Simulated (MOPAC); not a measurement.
# PM3 (COSMO thf) run of C2H4SSe (SMILES C=C(S)[SeH])

Aim: the energy difference between two shapes of C2H4SSe at PM3 (COSMO thf), from 2 runs. 

The results are computed with MOPAC 23.2.5.

## (1) The molecule

C2H4SSe: 8 atoms, total charge 0, spin state singlet. SMILES: `C=C(S)[SeH]`. The shape comes from GFN2-xTB, which is rough for such elements, and wasn't checked as a minimum. This is one conformer, not always the lowest.

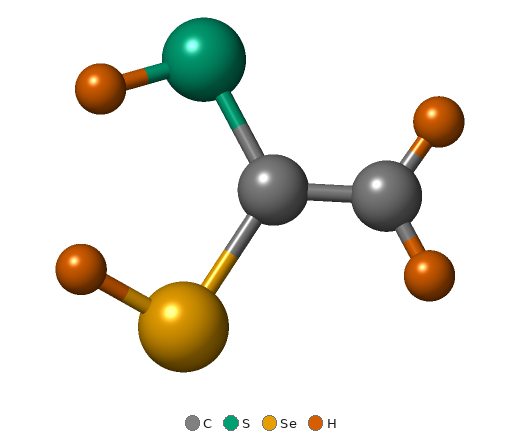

Viewed from a chosen angle; carbon grey, sulfur teal, selenium amber, hydrogen orange.

## (2) Energy and gradient at PM3 (COSMO thf)

run.mop

```
1SCF EPS=7.43 MULLIK SINGLET GRADIENTS PM3 AUX(PRECISION=9) THREADS=1
C2H4SSe, PM3
C=C(S)[SeH]
C     -0.293280 +1     1.355540 +1    -0.448690 +1
C     -0.024470 +1     0.149380 +1     0.035730 +1
S      1.500280 +1    -0.166310 +1     0.881020 +1
Se    -1.373140 +1    -1.226620 +1    -0.015740 +1
H      0.418930 +1     2.159530 +1    -0.378440 +1
H     -1.236450 +1     1.569270 +1    -0.923620 +1
H      1.447660 +1    -1.499700 +1     0.815300 +1
H     -0.439530 +1    -2.341080 +1     0.034440 +1
```

Run with:

```console
mopac run.mop
```

run.out:

```text
MOPAC v23.2.5
PM3 CALCULATION RESULTS
[...]
           Empirical Formula: C2 H4 S Se  =     8 atoms
      MOLECULAR POINT GROUP   :   C1
[...]
     SCF FIELD WAS ACHIEVED
[...]
          FINAL HEAT OF FORMATION =         25.38620 KCAL/MOL =     106.21587 KJ/MOL
          VAN DER WAALS AREA      =        124.10 SQUARE ANGSTROMS
          DIELECTRIC ENERGY       =         -0.20468 EV
          COSMO AREA              =        124.10 SQUARE ANGSTROMS
          COSMO VOLUME            =        114.69 CUBIC ANGSTROMS
          GRADIENT NORM           =         44.22309          =       15.63522 PER ATOM
          IONIZATION POTENTIAL    =          9.374979 EV
          HOMO LUMO ENERGIES (EV) =         -9.375 -1.343
          NO. OF FILLED LEVELS    =         12
          MOLECULAR WEIGHT        =        139.0736         POINT GROUP:  C1
[...]
                             CARTESIAN COORDINATES
   1    C       -0.293280000     1.355540000    -0.448690000
   2    C       -0.024470000     0.149380000     0.035730000
   3    S        1.500280000    -0.166310000     0.881020000
   4   Se       -1.373140000    -1.226620000    -0.015740000
   5    H        0.418930000     2.159530000    -0.378440000
   6    H       -1.236450000     1.569270000    -0.923620000
   7    H        1.447660000    -1.499700000     0.815300000
   8    H       -0.439530000    -2.341080000     0.034440000
           Empirical Formula: C2 H4 S Se  =     8 atoms
      MOLECULAR POINT GROUP   :   C1
[...]
              NET ATOMIC CHARGES AND DIPOLE CONTRIBUTIONS
  ATOM NO.   TYPE          CHARGE      No. of ELECS.   s-Pop       p-Pop
    1          C          -0.034778        4.0348     1.17764     2.85713
    2          C          -0.367345        4.3673     1.23564     3.13171
    3          S           0.047648        5.9524     1.88178     4.07057
    4         Se           0.051483        5.9485     1.86697     4.08155
    5          H           0.111639        0.8884     0.88836
    6          H           0.109943        0.8901     0.89006
    7          H           0.055719        0.9443     0.94428
    8          H           0.025692        0.9743     0.97431
 DIPOLE           X         Y         Z       TOTAL
 POINT-CHG.     0.001     0.465    -0.259     0.532
 HYBRID         0.309    -1.270    -0.512     1.404
 SUM            0.310    -0.805    -0.771     1.157
[...]
 * JOB ENDED NORMALLY *
[...]
```

Run time: 0.02 s. Hardware: 1 thread of Arm Neoverse V2, shared host.

## (3) The distorted shape

calc.mop

```
GRADIENTS MULLIK EPS=7.43 1SCF PM3 AUX(PRECISION=6) THREADS=1
C2H4SSe gradient

C -0.307509 1 1.429071 1 -0.480273 1
C 0.020476 1 0.118803 1 0.012736 1
S 1.468539 1 -0.255017 1 0.870439 1
Se -1.310151 1 -1.349780 1 -0.085595 1
H 0.464805 1 2.206700 1 -0.379122 1
H -1.259473 1 1.543913 1 -0.937242 1
H 1.473662 1 -1.481181 1 0.864452 1
H -0.406515 1 -2.442344 1 -0.002070 1
```

Run with:

```console
mopac calc.mop
```

calc.out:

```text
MOPAC v23.2.5
PM3 CALCULATION RESULTS
[...]
           Empirical Formula: C2 H4 S Se  =     8 atoms
      MOLECULAR POINT GROUP   :   C1
[...]
     SCF FIELD WAS ACHIEVED
[...]
          FINAL HEAT OF FORMATION =         38.98470 KCAL/MOL =     163.11199 KJ/MOL
          VAN DER WAALS AREA      =        125.38 SQUARE ANGSTROMS
          DIELECTRIC ENERGY       =         -0.19748 EV
          COSMO AREA              =        125.38 SQUARE ANGSTROMS
          COSMO VOLUME            =        115.93 CUBIC ANGSTROMS
          GRADIENT NORM           =        213.64808          =       75.53601 PER ATOM
          IONIZATION POTENTIAL    =          9.056874 EV
          HOMO LUMO ENERGIES (EV) =         -9.057 -1.375
          NO. OF FILLED LEVELS    =         12
          MOLECULAR WEIGHT        =        139.0736         POINT GROUP:  C1
[...]
                             CARTESIAN COORDINATES
   1    C       -0.307509000     1.429071000    -0.480273000
   2    C        0.020476000     0.118803000     0.012736000
   3    S        1.468539000    -0.255017000     0.870439000
   4   Se       -1.310151000    -1.349780000    -0.085595000
   5    H        0.464805000     2.206700000    -0.379122000
   6    H       -1.259473000     1.543913000    -0.937242000
   7    H        1.473662000    -1.481181000     0.864452000
   8    H       -0.406515000    -2.442344000    -0.002070000
           Empirical Formula: C2 H4 S Se  =     8 atoms
      MOLECULAR POINT GROUP   :   C1
[...]
              NET ATOMIC CHARGES AND DIPOLE CONTRIBUTIONS
  ATOM NO.   TYPE          CHARGE      No. of ELECS.   s-Pop       p-Pop
    1          C          -0.009840        4.0098     1.20326     2.80658
    2          C          -0.395362        4.3954     1.26356     3.13180
    3          S           0.124459        5.8755     1.85580     4.01974
    4         Se           0.030423        5.9696     1.86613     4.10345
    5          H           0.116205        0.8838     0.88380
    6          H           0.110120        0.8899     0.88988
    7          H           0.013505        0.9865     0.98649
    8          H           0.010490        0.9895     0.98951
 DIPOLE           X         Y         Z       TOTAL
 POINT-CHG.     0.330     1.186    -0.145     1.240
 HYBRID         0.222    -1.639    -0.508     1.731
 SUM            0.553    -0.453    -0.653     0.968
[...]
 * JOB ENDED NORMALLY *
[...]
```

It took 0.02 s on 1 thread of Arm Neoverse V2, shared host.

## (4) Outcome

Level: PM3 (COSMO thf).

```
                                                  quantity          value
                                first shape: dipole moment         1.16 D
                                  first shape: HOMO energy       -9.38 eV
                                  first shape: LUMO energy       -1.34 eV
                                first shape: HOMO–LUMO gap        8.03 eV
    first shape: heat of formation at this unrelaxed shape  25.4 kcal/mol
                     first shape: largest force on an atom     1.078 eV/Å
                            distorted shape: dipole moment         0.97 D
                              distorted shape: HOMO energy       -9.06 eV
                              distorted shape: LUMO energy       -1.38 eV
                            distorted shape: HOMO–LUMO gap        7.68 eV
distorted shape: heat of formation at this unrelaxed shape  39.0 kcal/mol
                 distorted shape: largest force on an atom     7.203 eV/Å
                    energy change with the atoms displaced       0.590 eV
```

**Reading.** With the atoms displaced the energy rises by 0.59 eV (56.9 kJ/mol). The first shape isn't relaxed at this level, so the change isn't measured from a minimum. The largest force (first shape) is 1.08 eV/Å: the shape isn't a stationary point for this species at this level. Mulliken charges (distorted shape) run from -0.50 on C2 to +0.21 on H5.
